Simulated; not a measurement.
C$_{3}$H$_{7}$PSi (SMILES C[SiH](C)C#P)

```json
{"atom": "C", "x (Å)": "0.0435", "y (Å)": "2.1240", "z (Å)": "1.0424"}
{"atom": "C", "x (Å)": "0.2344", "y (Å)": "-0.1123", "z (Å)": "-1.1267"}
{"atom": "C", "x (Å)": "-0.4570", "y (Å)": "-0.8018", "z (Å)": "1.7684"}
{"atom": "P", "x (Å)": "-0.2818", "y (Å)": "-1.8703", "z (Å)": "2.8839"}
{"atom": "Si", "x (Å)": "-0.6470", "y (Å)": "0.4773", "z (Å)": "0.4337"}
{"atom": "H", "x (Å)": "-0.0838", "y (Å)": "2.9041", "z (Å)": "0.2736"}
{"atom": "H", "x (Å)": "-0.4757", "y (Å)": "2.4556", "z (Å)": "1.9553"}
{"atom": "H", "x (Å)": "1.1178", "y (Å)": "2.0398", "z (Å)": "1.2723"}
{"atom": "H", "x (Å)": "-2.1091", "y (Å)": "0.6208", "z (Å)": "0.1573"}
{"atom": "H", "x (Å)": "-0.1759", "y (Å)": "-1.0746", "z (Å)": "-1.4712"}
{"atom": "H", "x (Å)": "1.3124", "y (Å)": "-0.2472", "z (Å)": "-0.9427"}
{"atom": "H", "x (Å)": "0.1132", "y (Å)": "0.6225", "z (Å)": "-1.9398"}
```

Geometry: B3LYP/def2-SVP.

All numbers below come from isolated molecule in a Gaussian basis; Kohn-Sham density functional theory, functional PBE0.

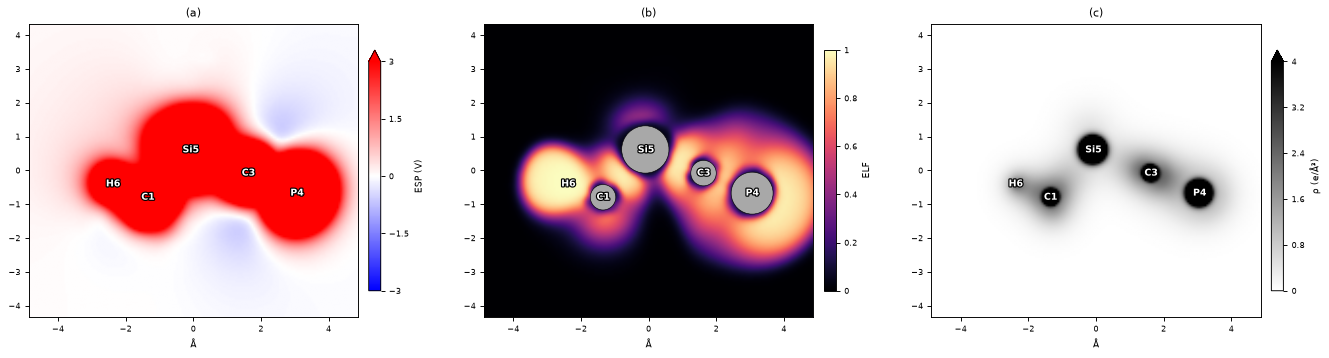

Figure 1. (a) molecular electrostatic potential; (b) electron localisation function; (c) electron density on the plane of atoms Si5, C1 and H6. Grey discs cover the atomic cores in the ELF map.

> Describe what can be read from this map.

The plane passes through C, P, Si and H nuclei.
C–P (1.55 Å): ρ is about 1.6 e/Å³ halfway; the ELF peaks at about 0.85 between the atoms (a covalent bond).
C–Si (1.86 Å): ρ is about 0.94 e/Å³ halfway; the ELF peaks at about 0.95 between the atoms, as expected for a shared electron pair.
C–H (1.10 Å): ρ is about 1.9 e/Å³ halfway; the ELF climbs to about 1 towards the hydrogen, as it does in any bond to H: a covalent bond by its length.
The ELF also peaks beside P4, away from the bonds: lone-pair regions.
In this plane, outside the dense part of the molecule, the potential is most negative (−0.6 V) near C3.

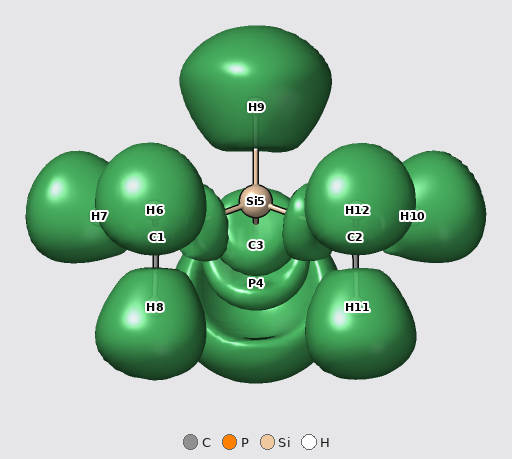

Figure 2. Isosurface of the electron localisation function at 0.8 (green), seen from one side. Core shells and regions of very low density are left out.

> Describe the localisation domains.

The ELF exceeds this value in one region between bonded C–P atoms (shared pairs), three regions between bonded C–Si atoms (shared pairs), seven regions around hydrogen nuclei and one lobe on P, pointing away from the bonds (lone pairs).

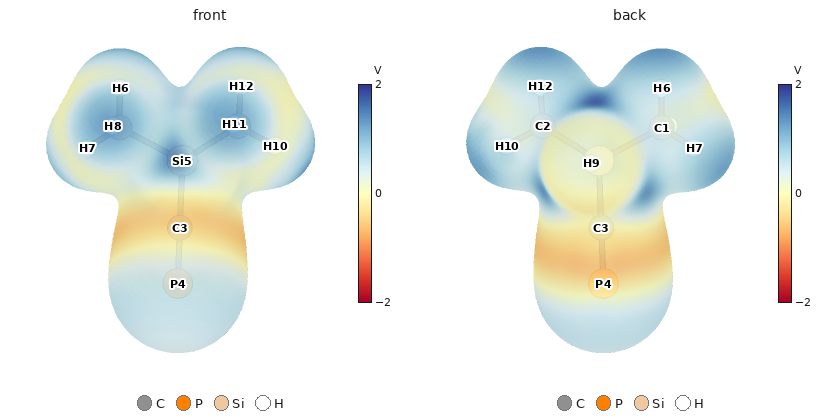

Figure 3. The electrostatic potential painted on the density surface at 0.004 e/bohr³, seen from the front and from behind; red is negative and blue positive.

> Where is the surface potential most negative and most positive?

The most negative region (about −0.6 V, or −14 kcal/mol for a unit charge) lies over C3, the most positive (about +1.5 V, or +35 kcal/mol for a unit charge) over Si5.

The run behind this (12 atoms in its input) needed 14 s (wall time) on 2 threads of Intel Xeon Platinum 8488C (Sapphire Rapids). Launch command: `dft run input.yaml --threads 2 --pin off --max-ram 4350MiB --events-out events.jsonl --progress --plain --runs-dir runs`. The host was shared with other jobs. The program was a development build.
